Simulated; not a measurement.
# Electron transmission: Sn chain with one Pt atom in line

The transmission of a Sn chain with one Pt atom in line, at zero bias (PBE). The grey steps count the channels that the perfect lead has open at each energy, the most that could pass. Spin–orbit coupling is left out. Both spins are treated alike.

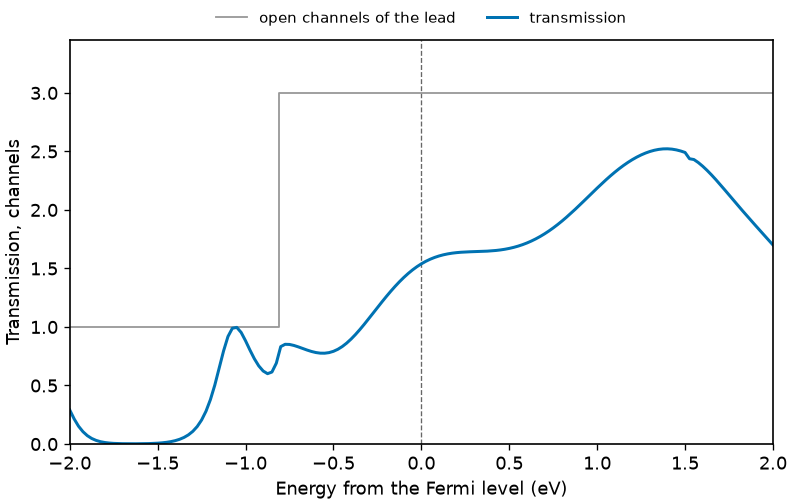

At the Fermi level the lead offers three channels for each spin, of which 1.54 get through. That makes a conductance of 1.54 G₀ (G₀ = 2e²/h). The leads are straight, evenly spaced chains, which a free chain of such atoms needn't be. Between the leads the chain isn't straight: an atom stands 0.9 Å off the axis.

Values given without a source come from calculations.

Measured cost: 2.1 min on 4 threads of AMD EPYC 7R13 (Zen 3), shared host (SCF and transmission, PBE, Sn12Pt, 13 atoms, k-mesh 1×1×2, cutoff 420 eV).
